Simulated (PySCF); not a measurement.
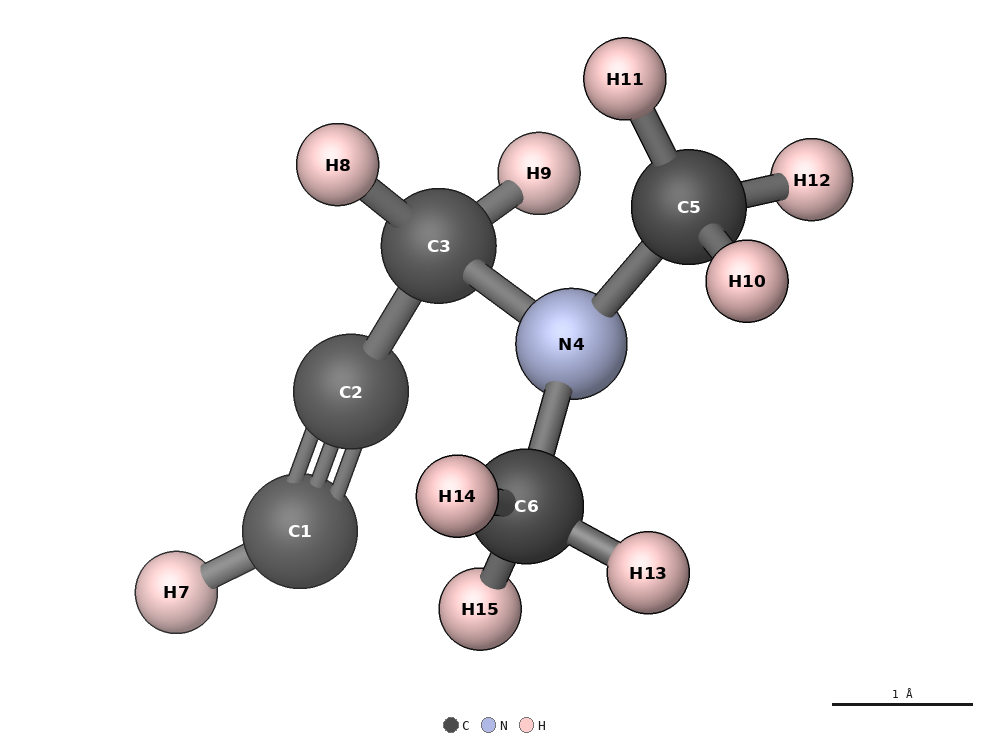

The view is orthographic, and the bar gives the scale. Geometry: a frame of a GFN2-xTB molecular-dynamics simulation, not a minimum.

Give an XYZ file in the frame of the picture: x to the right, y up, z towards the viewer, origin at the mean of the atomic positions.

```xyz
15
C5H9N
C   -1.53  -1.24  -2.14
C   -1.17  -0.24  -1.56
C   -0.54   0.81  -0.78
N    0.42   0.10   0.20
C    1.26   1.09   0.87
C    0.09  -1.07   0.93
H   -2.42  -1.68  -2.60
H   -1.26   1.39  -0.18
H    0.19   1.33  -1.41
H    1.68   0.55   1.69
H    0.80   2.01   1.21
H    2.15   1.29   0.21
H    0.97  -1.54   1.17
H   -0.40  -0.99   2.04
H   -0.24  -1.80   0.34
```

Cost: the PBE0/pcSseg-1 NMR shielding run behind this (15 atoms in its input) took 24 s of wall time on one thread (processor not recorded).
